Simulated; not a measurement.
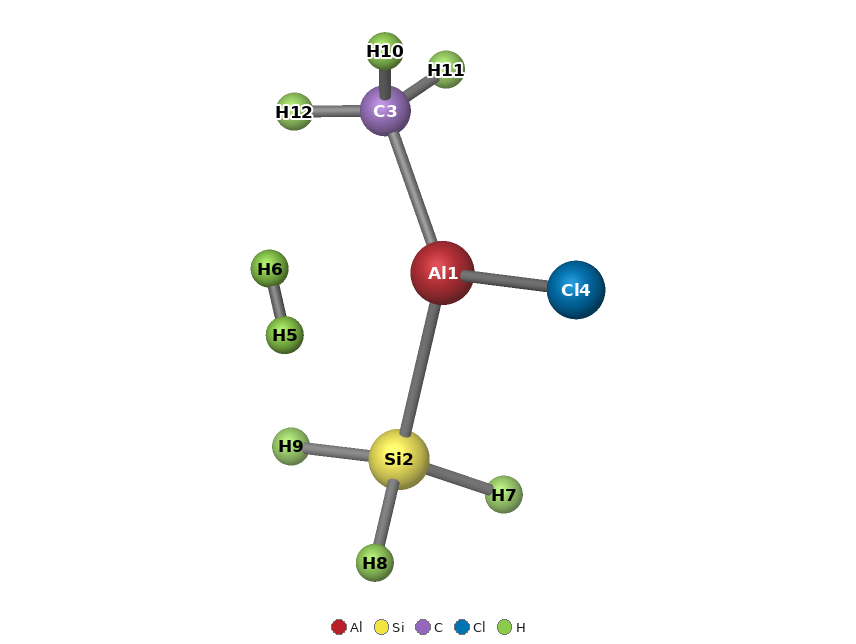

Atoms carry their numbers in the input. Computed geometry: PBE0-D4/def2-TZVP optimisation.

Which atoms are bonded, and how long are the bonds?

```json
{"bond": "Al1–Si2", "length (Å)": "2.448"}
{"bond": "Al1–C3", "length (Å)": "1.945"}
{"bond": "Al1–Cl4", "length (Å)": "2.117"}
{"bond": "Si2–H7", "length (Å)": "1.491"}
{"bond": "Si2–H8", "length (Å)": "1.491"}
{"bond": "Si2–H9", "length (Å)": "1.492"}
{"bond": "C3–H10", "length (Å)": "1.093"}
{"bond": "C3–H11", "length (Å)": "1.096"}
{"bond": "C3–H12", "length (Å)": "1.094"}
{"bond": "H5–H6", "length (Å)": "0.754"}
```

Time and hardware: the PBE0-D4/def2-TZVP run behind this (12 atoms in its input) took 1.9 min of wall time on 4 threads of Arm Neoverse V2. The host was shared, so the time is rough. The program was a development build.
